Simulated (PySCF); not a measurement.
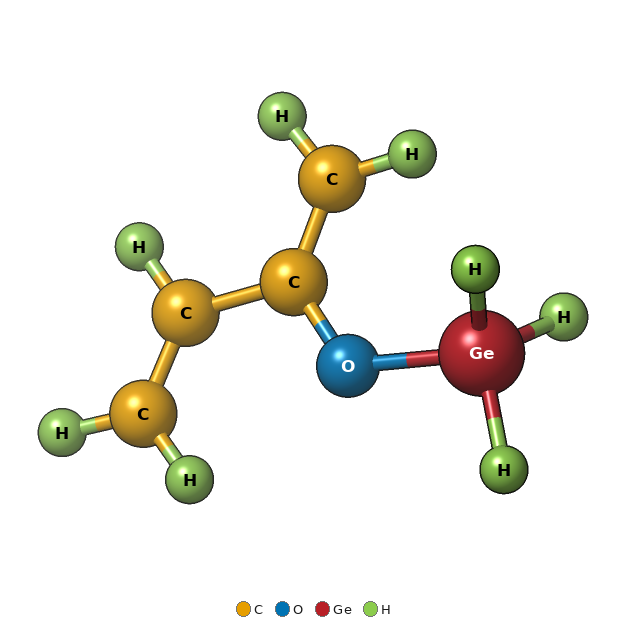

The geometry was computed by an optimisation with PBE0-D3(BJ)/def2-SVP. No frequency run is at hand to confirm it as a minimum. Level of theory: ωB97X-D/def2-SVPD, gas phase (PySCF 2.14.0). Excitations: vertical, linear response.

> What is the HOMO energy (Kohn–Sham orbital)?

−8.20 eV.

> Estimate the lowest vertical singlet excitation.

5.60 eV.

> What is the dipole moment?

1.26 D.

> What is the mean static polarisability?

86.8 bohr³.

Timing: the TDDFT wB97X-D/def2-SVPD run behind this (14 atoms in its input) took 55 s on one thread (processor not recorded).
